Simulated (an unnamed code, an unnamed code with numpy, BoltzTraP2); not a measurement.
## KSrH3 (invented, perovskite type): Seebeck coefficient, 600 K against p-type doping, fitted and tested on a withheld row

System: KSrH3 (invented, perovskite type), 1 K, 1 Sr and 3 H in the cell, space group Pm-3m. Cell as run: a = 4.782, b = 4.782, c = 4.782 Å, angles 90.0, 90.0, 90.0°, 5 atoms. From the study “KSrH3 (invented, perovskite type): band edges, effective masses and transport”.

Method: DFT PBE, scalar-relativistic, plane waves, PAW (unnamed code). Settings shared by all rows: cutoff 420 eV. The valence top is 3-fold degenerate, so holes have several branches whose masses depend on direction. Spin–orbit coupling, left out here, would split a branch off, which lowers the hole density of states and the p-type Seebeck coefficient. Semilocal functionals usually give gaps that are too small, and light masses that are too light along with them. Spin–orbit coupling is left out, which can shift and split bands of the heavier elements. The structure was built on a prototype and is not known to exist; its stability against other structures was not tested.

Boltzmann transport in rigid bands with a constant relaxation time, without phonon drag. Mean of the diagonal.

Results; the value marked ? is withheld:

| p-type doping (cm⁻³) | Seebeck coefficient, 600 K (μV/K) |
| --- | --- |
| 1.000e17 | 1041.3 |
| 1.000e18 | 842.9 |
| 3.000e18 | 748.2 |
| 1.000e19 | 644.5 |
| 3.000e19 | 549.8 |
| 1.000e20 | 446.2 |
| 3.000e20 | 351.7 |
| 1.000e21 | ? |

Q: What Seebeck coefficient, 600 K should the row at p-type doping = 1.000e21 cm⁻³ hold? Fit a suitable law to the other rows.

**Law.** For a non-degenerate semiconductor the Seebeck coefficient moves by (k/e) ln 10 = 198 μV/K for each decade of carriers, a straight line in log10 n. Only rows with |S| over 200 μV/K (a picked bound, near the onset of degeneracy) and past any maximum of |S| are used. In symbols, S = c0 + c1 log10 n, with Seebeck coefficient, 600 K in μV/K.

**Fit.** Least squares on 7 rows: the means are 18.9187 for log10 n and 660.657 for the value; the sums about the means are Sxx = 8.63634 and Sxy = -1712.98. So c1 = Sxy/Sxx = -198.346 and c0 = 660.657 − c1 × 18.9187 = 4413.1.

| p-type doping (cm⁻³) | log10 n | computed | fit | computed − fit |
| --- | --- | --- | --- | --- |
| 1.000e17 | 17 | 1041.3 | 1041.22 | 0.08 |
| 1.000e18 | 18 | 842.9 | 842.87 | 0.03 |
| 3.000e18 | 18.477 | 748.2 | 748.26 | -0.06 |
| 1.000e19 | 19 | 644.5 | 644.53 | -0.03 |
| 3.000e19 | 19.477 | 549.8 | 549.91 | -0.11 |
| 1.000e20 | 20 | 446.2 | 446.18 | 0.02 |
| 3.000e20 | 20.477 | 351.7 | 351.57 | 0.13 |

The slope is -198 μV/K a decade, 100 % of the non-degenerate 198.

**Prediction.** At p-type doping = 1.000e21 cm⁻³, log10 n = 21, so the law predicts 247.83 μV/K. The computed value is 248.6 μV/K, 0.77 above the prediction (0.3 % of it). The row lies beyond the fitted rows, so this is an extrapolation. The miss is 9.8 times the rms residual of the fit, 0.08.

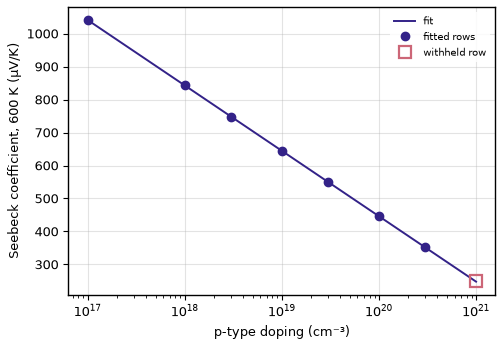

The rows, the fitted law and the withheld row.

Wall times in the study that this comes from, which may hold more runs than are used here (unnamed code, PBE, KSrH3, 5 atoms, cutoff 420 eV), all on 4 threads of AMD EPYC 9R45 (Zen 5), shared host:

| run | k-mesh | dense mesh | runs | wall time |
| --- | --- | --- | --- | --- |
| SCF | 4×4×4 | – | 1 | 0.29 s |
| cell relaxation | 6×6×6 | – | 3 | 0.68 to 2.1 s each |
| SCF, dense-mesh levels and bands, from a saved state | 6×6×6 | 10×10×10 | 1 | 0.91 s |
| SCF and states at listed k-points, from a saved state | 6×6×6 | – | 1 | 0.99 s |

[Hosts, paths, dates, database ids (printed as entryN), source tags and the programs' standing remarks are cut or masked in the printed files.]
